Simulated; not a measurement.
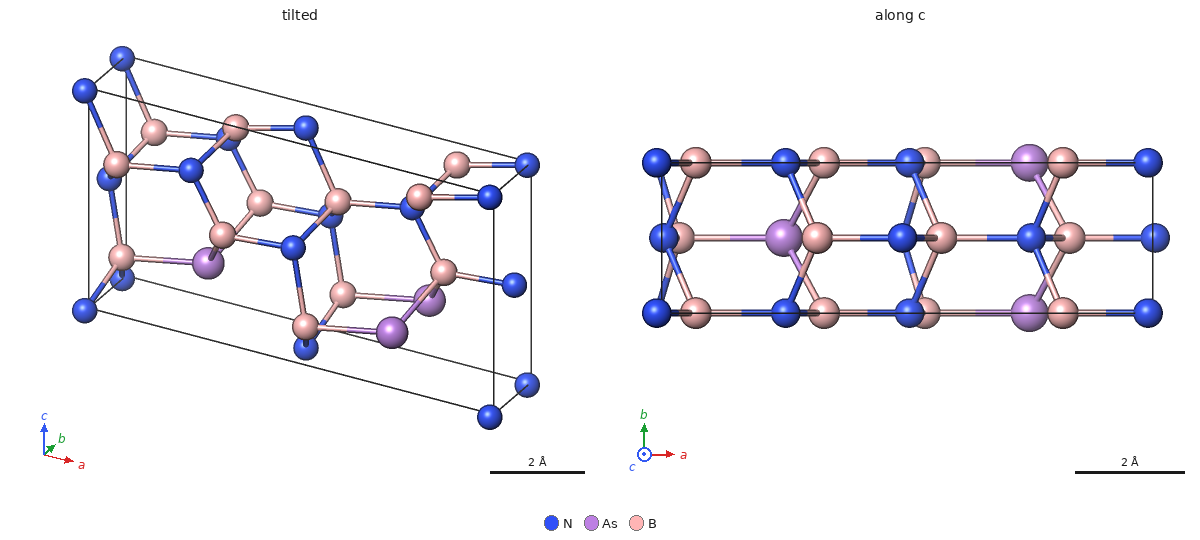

Crystal structure, ball-and-stick style, seen slightly off an axis and along the c axis. The wireframe shows the conventional unit cell.

B4AsN3, space group Cm (No. 8), a = 9.222 Å, b = 2.775 Å, c = 4.880 Å, α = 90.00°, β = 100.36°, γ = 90.00°. The cell started as a structure type filled with these elements by a generator (whether the compound takes this form wasn't checked). Earlier steps of the study, as a rule a relaxation of our own, may have changed the cell and positions, so they can lie some per cent off the listed ones. An electronic-structure calculation with the program was run on it.

This one geometry was computed with an electronic-structure code (DFT, plane waves, PAW) at four levels of theory: r2SCAN, PBE, PBE with spin-orbit coupling and HSE06. It was relaxed beforehand with r2SCAN.

Question: Which level gives the highest pressure at this volume, and what does that say about its equilibrium volume?

Answer: Highest: PBE (3.2 GPa) and PBE with spin-orbit coupling (3.2 GPa), which points to the largest equilibrium volume. Lowest, with the smallest volume: HSE06 (-3.4 GPa). Levels within 0.5 GPa of each other can't be told apart.

Question: How does the band gap change with the level of theory?

Answer: PBE: a gap of 0.06 eV, indirect; PBE with spin-orbit coupling: a gap of 0.06 eV, indirect; r2SCAN: a gap of 0.31 eV, indirect; HSE06: a gap of 0.87 eV, indirect.

Question: Collect the results in a table.

Answer:
| level | cutoff (eV) | k-mesh of the run's cell | gap (eV) | pressure (GPa) |
| --- | --- | --- | --- | --- |
| r2SCAN | 500 | 10×10×6 | 0.31 | 0.0 |
| PBE | 420 | 10×10×6 | 0.06 | 3.2 |
| PBE with spin-orbit coupling | 420 | 10×10×6 | 0.06 | 3.2 |
| HSE06 | 420 | 6×6×4 | 0.87 | -3.4 |

Gaps are taken on the k-mesh, the band path or extra points of each run.

Time and hardware: 4 timed runs behind this (inputs of 8 atoms) took 13 s to 2.2 min of wall time each, on 4 threads of Arm Neoverse V1. Among them: PBE band structure, 13 s; r2SCAN single point, 22 s; HSE06 single point, 2.2 min. Launch command: `dft run input.yaml --threads 4 --pin off --max-ram 6451MiB --backend cpu --events-out ev --progress --plain --runs-dir out`. Each time covers all that its run computed. The hosts were shared, so the times are rough. The program was a development build.
